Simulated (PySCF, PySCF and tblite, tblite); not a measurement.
# C₆H₁₁BSe: a path driven as ring inversion, and NMR exchange

Aim: the barrier and rate of ring inversion in C₆H₁₁BSe (`B[C@@H]1CC=C[Se]CC1`), and what it does to NMR lines.

Computed with tblite 0.8.0 (tight binding) and PySCF 2.14.0 (DFT, with response routines of our own); each step states its level. Atoms count from 0 throughout.

## 1. The starting structure

19 atoms, charge 0, multiplicity 1; geometry from: force field or distance geometry start.

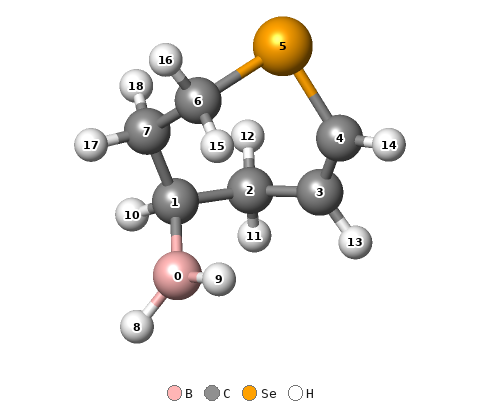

The starting geometry (boron pink, carbon grey, selenium orange, hydrogen white), atoms numbered.

## 2. GFN2-xTB relaxation, start minimum

Job settings and geometry (Å):

```
{"job": {"xc": "GFN2-xTB", "basis": "xTB", "kind": "relax"}, "charge": 0, "multiplicity": 1}
B     -0.181400    -1.813400     0.866900
C     -0.413200    -0.962000    -0.492700
C      0.924600    -0.450000    -1.093300
C      1.810000     0.286600    -0.129400
C      1.552200     1.505900     0.347700
Se     0.031600     2.533100    -0.247300
C     -1.189500     1.280500     0.597800
C     -1.506200     0.113800    -0.336000
H     -0.446800    -2.965500     0.895700
H      0.251400    -1.298100     1.838200
H     -0.813100    -1.705100    -1.214800
H      1.479400    -1.324500    -1.481100
H      0.701700     0.201100    -1.966600
H      2.704800    -0.232200     0.233400
H      2.207500     1.953500     1.086700
H     -0.794900     0.923400     1.587100
H     -2.128800     1.834400     0.813400
H     -2.441000    -0.389900     0.027100
H     -1.758100     0.517700    -1.340300
```

The run is started by

```console
OMP_NUM_THREADS=1 python ens_run.py task.json out
```

One launch serves the whole session.

Log:

```text
step      E/eV     max force
  0    -620.51559    1.169
  1    -620.59321    0.588
  2    -620.62898    0.492
  3    -620.64789    0.359
  4    -620.66364    0.287
  5    -620.67272    0.234
  6    -620.68304    0.242
  7    -620.69121    0.230
  8    -620.69766    0.200
  9    -620.70258    0.158
 10    -620.70754    0.194
 11    -620.71262    0.244
 12    -620.71713    0.216
 13    -620.72049    0.119
 14    -620.72278    0.132
 15    -620.72440    0.096
 16    -620.72582    0.123
 17    -620.72707    0.099
 18    -620.72800    0.073
 19    -620.72859    0.049
 20    -620.72902    0.059
 21    -620.72951    0.063
 22    -620.73014    0.077
 23    -620.73078    0.066
 24    -620.73125    0.040
 25    -620.73155    0.038
 26    -620.73181    0.044
 27    -620.73207    0.047
 28    -620.73230    0.033
 29    -620.73247    0.031
 30    -620.73261    0.029
 31    -620.73277    0.033
 32    -620.73294    0.036
 33    -620.73312    0.038
 34    -620.73331    0.034
 35    -620.73353    0.037
 36    -620.73376    0.039
 37    -620.73395    0.031
 38    -620.73409    0.028
 39    -620.73421    0.027
 40    -620.73434    0.031
 41    -620.73449    0.034
 42    -620.73463    0.031
 43    -620.73475    0.023
 44    -620.73483    0.021
 45    -620.73492    0.024
 46    -620.73502    0.025
 47    -620.73512    0.027
 48    -620.73523    0.024
 49    -620.73532    0.026
 50    -620.73540    0.025
 51    -620.73547    0.025
 52    -620.73552    0.016
 53    -620.73556    0.011
 54    -620.73558    0.011
 55    -620.73560    0.011
 56    -620.73563    0.012
 57    -620.73566    0.012
 58    -620.73568    0.013
 59    -620.73570    0.010
 60    -620.73572    0.012
 61    -620.73575    0.013
 62    -620.73578    0.014
 63    -620.73581    0.011
 64    -620.73583    0.009
 65    -620.73585    0.010
 66    -620.73588    0.012
 67    -620.73591    0.013
 68    -620.73594    0.012
 69    -620.73598    0.015
 70    -620.73603    0.018
 71    -620.73610    0.021
 72    -620.73619    0.027
 73    -620.73630    0.031
 74    -620.73648    0.037
 75    -620.73682    0.066
 76    -620.73728    0.084
 77    -620.73795    0.082
 78    -620.73846    0.139
 79    -620.73929    0.083
 80    -620.73990    0.073
 81    -620.74088    0.393
 82    -620.74370    0.125
 83    -620.74573    0.107
 84    -620.74922    0.464
 85    -620.75455    0.123
 86    -620.75839    0.143
 87    -620.75771    0.504
 88    -620.76776    0.148
 89    -620.77192    0.130
 90    -620.77174    0.580
 91    -620.78335    0.127
 92    -620.78657    0.125
 93    -620.79229    0.326
 94    -620.79625    0.201
 95    -620.80089    0.132
 96    -620.80516    0.138
 97    -620.80851    0.191
 98    -620.81146    0.160
 99    -620.81527    0.188
100    -620.81705    0.332
101    -620.81971    0.194
102    -620.82215    0.134
103    -620.82551    0.136
104    -620.82726    0.128
105    -620.82977    0.139
106    -620.83269    0.128
107    -620.83555    0.170
108    -620.83559    0.296
109    -620.83894    0.083
110    -620.83993    0.071
111    -620.84131    0.057
112    -620.84231    0.046
113    -620.84321    0.060
114    -620.84404    0.072
115    -620.84475    0.067
116    -620.84547    0.064
117    -620.84600    0.059
118    -620.84678    0.063
119    -620.84732    0.059
120    -620.84794    0.049
121    -620.84848    0.042
122    -620.84913    0.046
123    -620.84977    0.049
124    -620.85045    0.058
125    -620.85117    0.063
126    -620.85193    0.046
127    -620.85262    0.039
128    -620.85291    0.034
129    -620.85321    0.032
130    -620.85357    0.036
131    -620.85393    0.036
132    -620.85419    0.033
133    -620.85435    0.025
134    -620.85450    0.020
135    -620.85464    0.020
136    -620.85476    0.022
137    -620.85488    0.029
138    -620.85501    0.029
139    -620.85514    0.027
140    -620.85526    0.019
141    -620.85533    0.017
142    -620.85538    0.019
143    -620.85543    0.015
144    -620.85547    0.015
145    -620.85551    0.014
146    -620.85553    0.011
147    -620.85555    0.010
148    -620.85558    0.010
149    -620.85560    0.008
150    -620.85561    0.007
151    -620.85562    0.007
152    -620.85563    0.006
153    -620.85563    0.006
154    -620.85564    0.005
155    -620.85565    0.004
156    -620.85565    0.005
157    -620.85566    0.006
158    -620.85566    0.005
159    -620.85567    0.005
160    -620.85567    0.005
161    -620.85568    0.004
162    -620.85568    0.003
```

It took 0.9 s on 1 thread of Arm Neoverse V2, shared host.

Gain 0.340 eV; displacement 0.48 Å root mean square.

## 3. Relaxed scan, ring torsion 0 driven

Job settings and geometry (Å):

```
{"job": {"xc": "GFN2-xTB", "basis": "xTB", "coordinate": [["t", [7, 1, 2, 3], 1.0]], "kind": "drive"}, "charge": 0, "multiplicity": 1}
B     -0.194361    -1.735672     0.942217
C     -0.442902    -0.961457    -0.406079
C      0.835937    -0.453589    -1.110200
C      1.818386     0.193824    -0.185505
C      1.706453     1.424537     0.290518
Se     0.182458     2.532174    -0.028933
C     -1.205566     1.270709     0.593961
C     -1.526969     0.126210    -0.352997
H      0.800386    -2.326509     1.103123
H     -1.033144    -1.785400     1.755270
H     -0.855217    -1.746490    -1.062143
H      1.326400    -1.291486    -1.607743
H      0.547422     0.277995    -1.873267
H      2.684420    -0.393215     0.092700
H      2.464587     1.879285     0.912014
H     -0.870101     0.896288     1.562499
H     -2.085615     1.901651     0.737418
H     -2.462241    -0.329701    -0.014901
H     -1.700137     0.530096    -1.355413
```

Log:

```text
point  coordinate     E/eV
  0     76.400     -620.80723
  1     63.000     -620.69247
  2     48.600     -620.64004
  3     34.800     -620.58710
  4     20.900     -620.54277
  5      6.600     -620.53943
  6     -7.700     -620.64678
  7    -21.300     -620.73523
  8    -35.000     -620.81453
  9    -48.000     -620.85307
 10    -60.800     -620.81258
 11    -74.100     -620.69261
 12    -89.300     -620.79222
```

It took 4 s on 1 thread of Arm Neoverse V2, shared host.

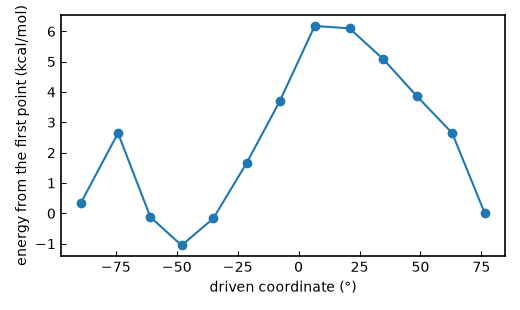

Energy along the scan.

## 4. Relaxed scan, ring torsion 4 driven

Job settings and geometry (Å):

```
{"job": {"xc": "GFN2-xTB", "basis": "xTB", "coordinate": [["t", [4, 5, 6, 7], 1.0]], "kind": "drive"}, "charge": 0, "multiplicity": 1}
B     -1.001233    -2.144077    -0.727895
C     -0.435008    -0.740509    -0.311144
C      1.018441    -0.729708     0.199535
C      1.875748     0.387607    -0.321192
C      1.526521     1.593974    -0.749350
Se    -0.196131     2.407228    -0.703874
C     -0.862251     1.468987     0.895845
C     -1.372277     0.068529     0.596535
H     -0.278990    -2.989649    -1.087351
H     -2.154574    -2.332063    -0.727853
H     -0.425614    -0.214153    -1.283805
H      1.019459    -0.714421     1.294574
H      1.507773    -1.661754    -0.092781
H      2.931919     0.144685    -0.367304
H      2.269223     2.265183    -1.159738
H     -0.021182     1.461034     1.590573
H     -1.652352     2.097324     1.310683
H     -1.507571    -0.455446     1.547440
H     -2.349181     0.136027     0.113525
```

Log:

```text
point  coordinate     E/eV
  0    -68.800     -620.81479
  1    -55.900     -620.72990
  2    -42.800     -620.63380
  3    -29.600     -620.54849
  4    -16.100     -620.50537
  5     -2.700     -620.72029
  6     10.100     -620.72183
  7     23.100     -620.70444
  8     36.300     -620.69123
  9     49.800     -620.69996
 10     63.100     -620.77604
 11     75.500     -620.81012
```

Run time: 3.1 s. Hardware: 1 thread of Arm Neoverse V2, shared host.

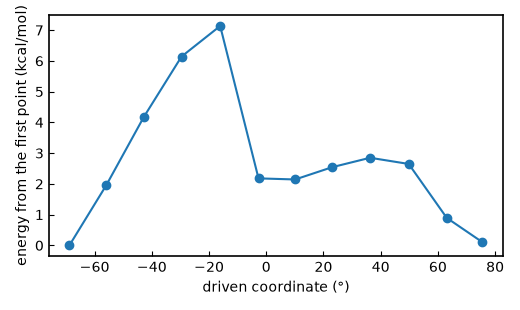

Energy along the scan.

## 5. Nudged elastic band, leg 1

Job settings and geometry (Å):

```
{"job": {"xc": "GFN2-xTB", "basis": "xTB", "kind": "neb"}, "charge": 0, "multiplicity": 1}
B     -0.194361    -1.735672     0.942217
C     -0.442902    -0.961457    -0.406079
C      0.835937    -0.453589    -1.110200
C      1.818386     0.193824    -0.185505
C      1.706453     1.424537     0.290518
Se     0.182458     2.532174    -0.028933
C     -1.205566     1.270709     0.593961
C     -1.526969     0.126210    -0.352997
H      0.800386    -2.326509     1.103123
H     -1.033144    -1.785400     1.755270
H     -0.855217    -1.746490    -1.062143
H      1.326400    -1.291486    -1.607743
H      0.547422     0.277995    -1.873267
H      2.684420    -0.393215     0.092700
H      2.464587     1.879285     0.912014
H     -0.870101     0.896288     1.562499
H     -2.085615     1.901651     0.737418
H     -2.462241    -0.329701    -0.014901
H     -1.700137     0.530096    -1.355413
```

Log:

```text
image   E - E0 / eV
  0       0.0000
  1       0.1018
  2       0.1985
  3       0.3183
  4       0.2449
  5       0.0734
  6       0.0018
```

It took 2.4 s on 1 thread of Arm Neoverse V2, shared host; peak memory 0.2 GiB.

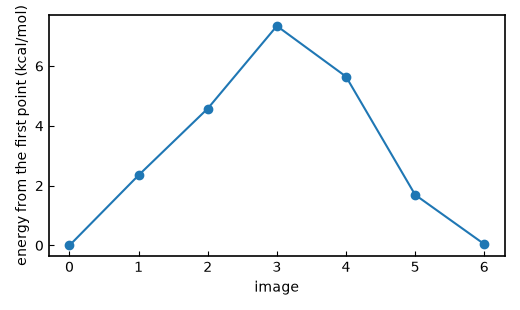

Energy along the band.

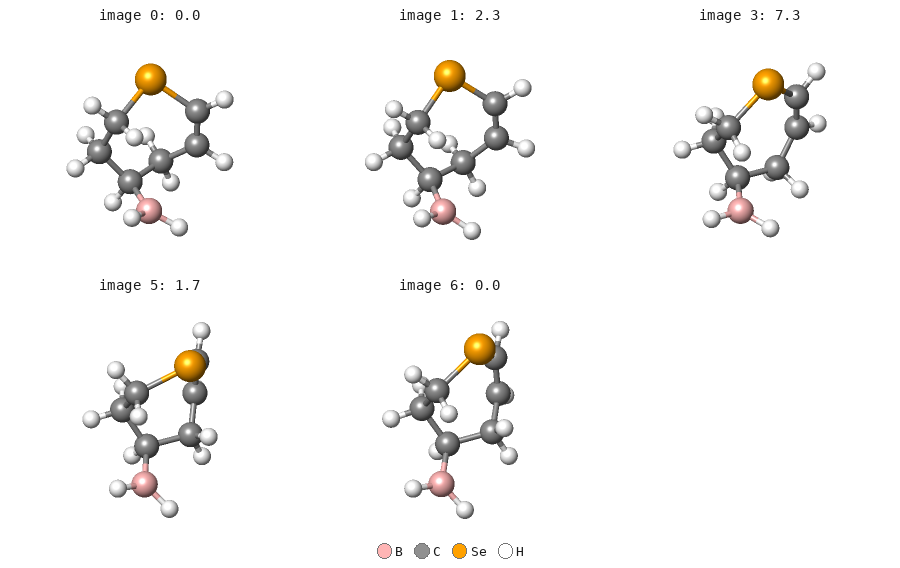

Images along the band, with energies in kcal/mol.

## 6. Saddle search, leg 1

Job settings and geometry (Å):

```
{"job": {"xc": "GFN2-xTB", "basis": "xTB", "kind": "saddle"}, "charge": 0, "multiplicity": 1}
B     -0.731509    -1.848436     0.860538
C     -0.437256    -0.944781    -0.402199
C      1.051817    -0.758847    -0.782483
C      1.750503     0.565858    -0.710483
C      1.568771     1.711301    -0.062637
Se     0.241164     2.395717     1.098192
C     -1.147522     1.016582     1.020986
C     -1.256297     0.352417    -0.346685
H      0.120223    -2.409737     1.430948
H     -1.843925    -2.007281     1.187156
H     -0.872062    -1.524703    -1.232455
H      1.652677    -1.445567    -0.175219
H      1.182044    -1.093176    -1.817117
H      2.658875     0.538289    -1.307363
H      2.313208     2.489814    -0.190917
H     -0.929852     0.271868     1.792588
H     -2.067207     1.540638     1.290377
H     -2.306604     0.105445    -0.519717
H     -0.947048     1.044600    -1.133508
```

Log:

```text
step      E/eV     max force
  0    -620.53738   0.0354
  1    -620.53644   0.0602
  2    -620.53438   0.1183
  3    -620.53607   0.0221
  4    -620.53548   0.0422
  5    -620.53559   0.0093
  6    -620.53560   0.0000
lowest wavenumbers (cm-1): -124.2 38.0 119.8 220.0 260.1 295.1
```

Run time: 3.9 s. Hardware: 1 thread of Arm Neoverse V2, shared host; peak memory 0.2 GiB.

Point group C1; 1 imaginary mode, 124i cm⁻¹, carried by C2, H11, H12, B0. Steps downhill from it reached both ends.

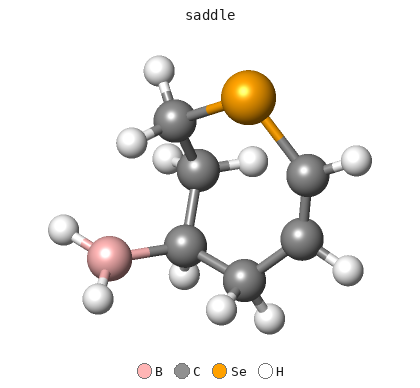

The saddle point.

## 7. Nudged elastic band, leg 3

Job settings and geometry (Å):

```
{"job": {"xc": "GFN2-xTB", "basis": "xTB", "kind": "neb"}, "charge": 0, "multiplicity": 1}
B     -1.001233    -2.144077    -0.727895
C     -0.435008    -0.740509    -0.311144
C      1.018441    -0.729708     0.199535
C      1.875748     0.387607    -0.321192
C      1.526521     1.593974    -0.749350
Se    -0.196131     2.407228    -0.703874
C     -0.862251     1.468987     0.895845
C     -1.372277     0.068529     0.596535
H     -0.278990    -2.989649    -1.087351
H     -2.154574    -2.332063    -0.727853
H     -0.425614    -0.214153    -1.283805
H      1.019459    -0.714421     1.294574
H      1.507773    -1.661754    -0.092781
H      2.931919     0.144685    -0.367304
H      2.269223     2.265183    -1.159738
H     -0.021182     1.461034     1.590573
H     -1.652352     2.097324     1.310683
H     -1.507571    -0.455446     1.547440
H     -2.349181     0.136027     0.113525
```

Log:

```text
image   E - E0 / eV
  0       0.0000
  1       0.1087
  2       0.3028
  3       0.3216
  4       0.2178
  5       0.1416
  6       0.1159
```

Run time: 3 s. Hardware: 1 thread of Arm Neoverse V2, shared host; peak memory 0.2 GiB.

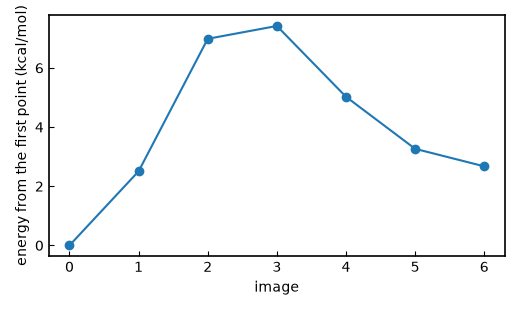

Energy along the band.

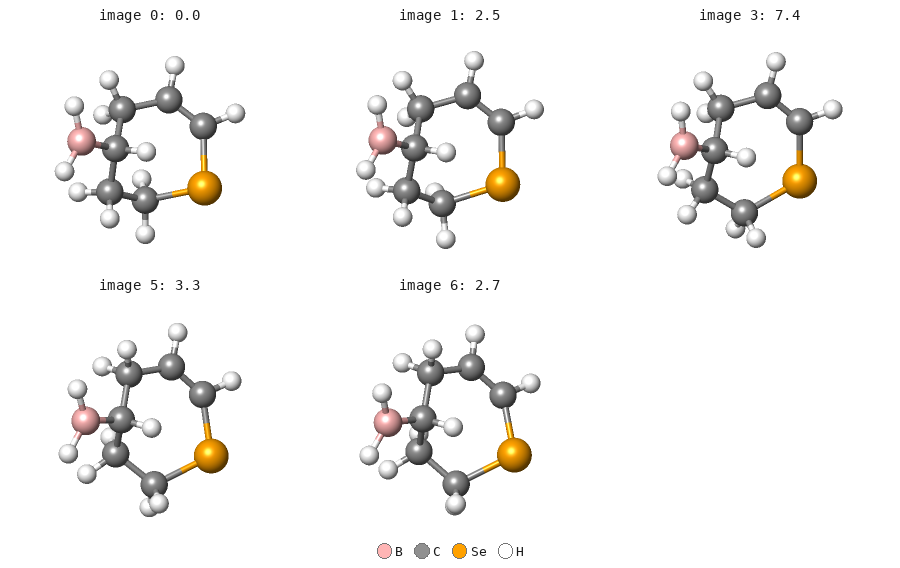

Images along the band, with energies in kcal/mol.

## 8. Saddle search, leg 3

Job settings and geometry (Å):

```
{"job": {"xc": "GFN2-xTB", "basis": "xTB", "kind": "saddle"}, "charge": 0, "multiplicity": 1}
B     -1.026789    -2.024841    -0.803922
C     -0.390054    -0.701070    -0.247281
C      1.104334    -0.803059     0.139327
C      1.972936     0.199662    -0.551554
C      1.744800     1.502671    -0.621712
Se     0.367099     2.589063     0.106326
C     -1.188602     1.537202     0.797009
C     -1.187156     0.014585     0.856313
H     -0.351306    -2.820087    -1.330160
H     -2.182893    -2.190375    -0.760584
H     -0.448389    -0.056392    -1.142226
H      1.200324    -0.653608     1.219604
H      1.480677    -1.802996    -0.076084
H      2.865152    -0.181872    -1.030434
H      2.434205     2.160885    -1.136273
H     -1.343355     1.951434     1.795672
H     -2.002825     1.885781     0.158437
H     -0.812235    -0.317836     1.826327
H     -2.235923    -0.289148     0.801215
```

Log:

```text
step      E/eV     max force
  0    -620.53228   0.0519
  1    -620.53535   0.0737
  2    -620.54226   0.1425
  3    -620.53768   0.0706
  4    -620.54164   0.0840
  5    -620.54682   0.0957
  6    -620.55594   0.0985
  7    -620.56575   0.1058
  8    -620.57349   0.1089
  9    -620.58565   0.1129
 10    -620.58942   0.1102
 11    -620.57656   0.1005
 12    -620.55813   0.1282
 13    -620.54451   0.1527
 14    -620.54061   0.1695
 15    -620.54514   0.1730
 16    -620.55044   0.1300
 17    -620.55585   0.1600
 18    -620.56261   0.1833
 19    -620.56315   0.2607
 20    -620.57452   0.2611
 21    -620.59694   0.0520
 22    -620.61130   0.1143
 23    -620.60024   0.0413
 24    -620.60622   0.0470
 25    -620.61168   0.0541
 26    -620.61671   0.0495
 27    -620.62680   0.0701
 28    -620.63546   0.1195
 29    -620.64260   0.1640
 30    -620.65017   0.1638
 31    -620.65991   0.0500
 32    -620.66822   0.0971
 33    -620.66399   0.0228
 34    -620.66854   0.0322
 35    -620.67184   0.0292
 36    -620.67418   0.0257
 37    -620.67438   0.0097
 38    -620.67439   0.0010
lowest wavenumbers (cm-1): -121.8 98.1 116.4 183.1 222.0 300.5
```

Wall time 8.3 s (1 thread of Arm Neoverse V2, shared host); peak memory 0.2 GiB.

Point group C1; 1 imaginary mode, 122i cm⁻¹, carried by C6, C7, H16, H15. Steps downhill from it reached both ends.

The saddle lies 3.3 kcal/mol below the top of the band, so the search moved to another arrangement of the atoms than the band's.

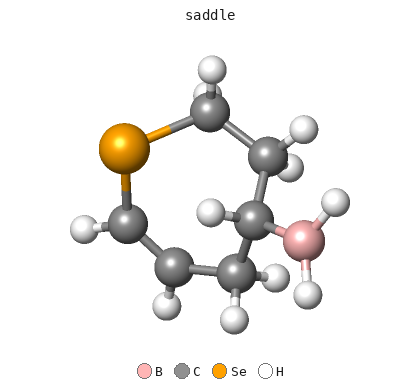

The saddle point.

## 9. Nudged elastic band, leg 4

Job settings and geometry (Å):

```
{"job": {"xc": "GFN2-xTB", "basis": "xTB", "kind": "neb"}, "charge": 0, "multiplicity": 1}
B     -1.275814    -1.948312    -0.659497
C     -0.395638    -0.706049    -0.285186
C      1.111820    -0.962999    -0.195858
C      1.965141     0.266661    -0.194742
C      1.654215     1.552717    -0.298457
Se     0.010468     2.505385    -0.535284
C     -1.346958     1.498665     0.511298
C     -0.852561     0.129684     0.925688
H     -0.831699    -2.801486    -1.323791
H     -2.395605    -1.997415    -0.327647
H     -0.530832    -0.076351    -1.184026
H      1.328869    -1.537539     0.711550
H      1.433573    -1.581693    -1.040016
H      3.023479     0.042158    -0.100674
H      2.458736     2.278630    -0.325755
H     -1.594095     2.119570     1.375244
H     -2.224864     1.424988    -0.133985
H     -0.021304     0.248811     1.624459
H     -1.659263    -0.372957     1.465224
```

Log:

```text
image   E - E0 / eV
  0       0.0000
  1       0.0237
  2       0.0465
  3       0.0463
  4       0.0096
  5      -0.0496
  6      -0.0738
```

It took 1.2 s on 1 thread of Arm Neoverse V2, shared host; peak memory 0.2 GiB.

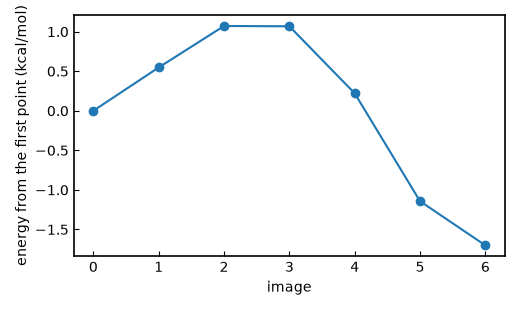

Energy along the band.

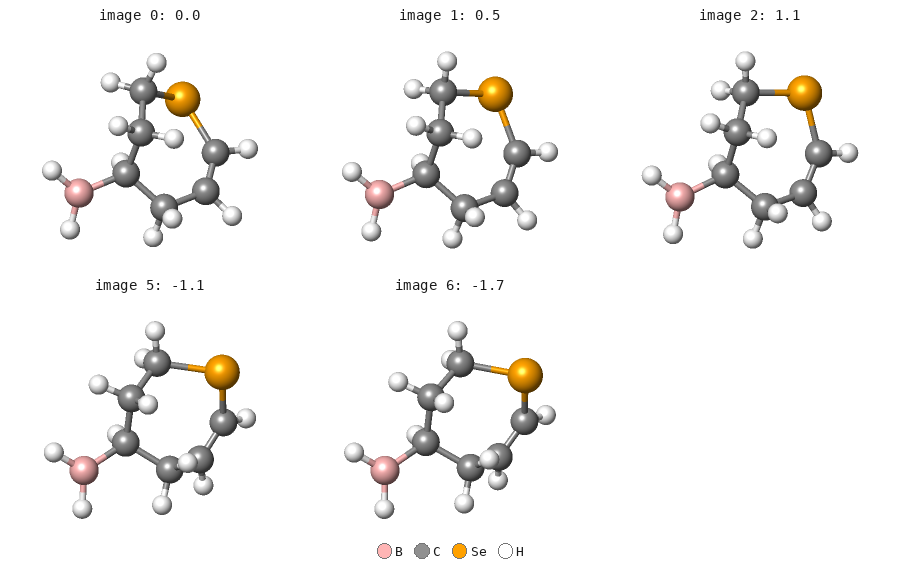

Images along the band, with energies in kcal/mol.

## 10. Saddle search, leg 4

Job settings and geometry (Å):

```
{"job": {"xc": "GFN2-xTB", "basis": "xTB", "kind": "saddle"}, "charge": 0, "multiplicity": 1}
B     -1.219643    -2.048271    -0.575865
C     -0.417628    -0.735366    -0.251628
C      1.104061    -0.915854    -0.162492
C      1.953295     0.293444    -0.410074
C      1.734802     1.595486    -0.261642
Se     0.314747     2.689654     0.360977
C     -1.275223     1.532819     0.509833
C     -0.965165     0.105272     0.916646
H     -0.717069    -2.912331    -1.181242
H     -2.347041    -2.133060    -0.277800
H     -0.595233    -0.158735    -1.176888
H      1.357028    -1.314564     0.827396
H      1.407360    -1.675389    -0.887269
H      2.945265     0.035902    -0.767029
H      2.546825     2.276033    -0.495506
H     -1.902550     2.033016     1.250790
H     -1.787494     1.565710    -0.454754
H     -0.248047     0.106362     1.741090
H     -1.888289    -0.340128     1.295455
```

Log:

```text
step      E/eV     max force
  0    -620.69158   0.0458
  1    -620.69182   0.0715
  2    -620.69017   0.1182
  3    -620.69149   0.0478
  4    -620.69112   0.0243
  5    -620.69119   0.0108
  6    -620.69120   0.0000
lowest wavenumbers (cm-1): -56.8 81.3 141.0 188.7 216.7 290.4
```

Run time: 2.9 s. Hardware: 1 thread of Arm Neoverse V2, shared host; peak memory 0.2 GiB.

Point group C1; 1 imaginary mode, 57i cm⁻¹, carried by Se5, C4, C7, C6. Steps downhill from it reached both ends.

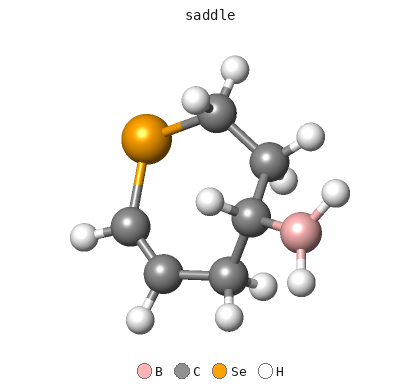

The saddle point.

[end of part 1 of 4]
